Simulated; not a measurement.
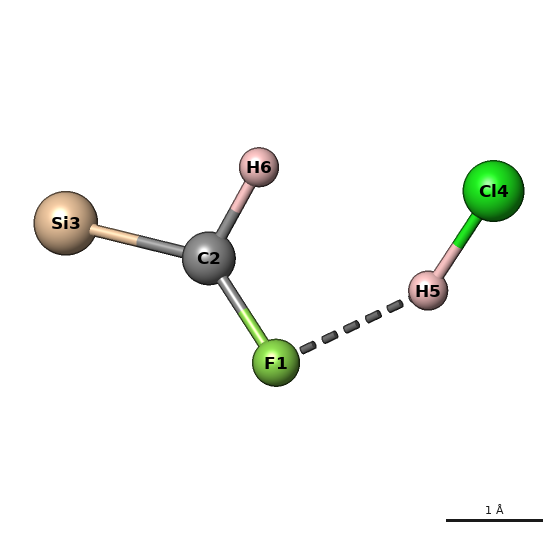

Broken lines mark hydrogen bonds. Computed geometry: PBE-D4/def2-SVP optimisation. No frequency run is at hand to confirm it as a minimum.

Tabulate the hydrogen bonds (donors O, N, F, S, Cl) with their geometry.

```tsv
D–H···A	D–H (Å)	H···A (Å)	angle (°)	kind
Cl4–H5···F1	1.30	1.98	150	intermolecular
```

The run behind this (6 atoms in its input) took 75 s of wall time on 2 threads of Arm Neoverse V1. The host was shared, and the program was a development build.
